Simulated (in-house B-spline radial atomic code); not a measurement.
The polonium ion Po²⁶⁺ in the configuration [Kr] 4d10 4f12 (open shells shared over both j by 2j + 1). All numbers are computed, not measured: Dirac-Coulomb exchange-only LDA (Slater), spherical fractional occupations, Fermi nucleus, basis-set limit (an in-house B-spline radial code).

```
Z = 84
electrons = 58.0
configuration = [Kr] 4d10 4f12
hamiltonian = dirac
method = lda,
spin_polarised = False
nucleus = fermi
rms_radius = 5.5628
mass_number = 209
atomic_mass = 208.982430361
speed_of_light = 137.035999084
```

Wanted: the large and small radial components of the 4d3/2 spinor.

The spinor has κ = 2: the large component has l = 2 and 1 radial node (r = 0.181 bohr), the small one has l = 1. The small component carries 0.23 % of the norm; ⟨r⟩ = 0.395 bohr and the eigenvalue is −1165 eV.

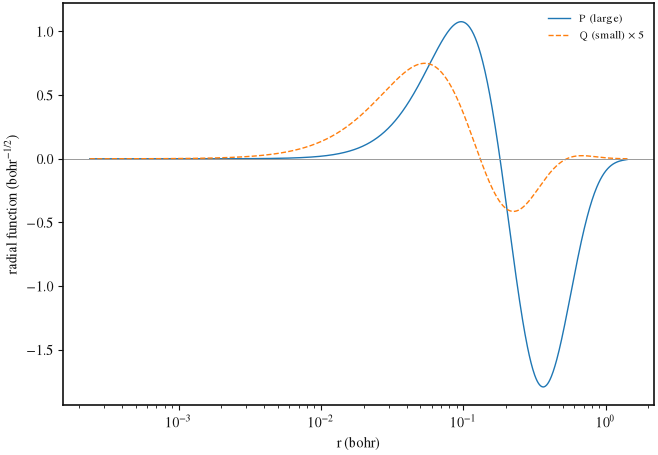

Timing: the run behind this took 1.7 s (wall time) on one thread (processor not recorded).
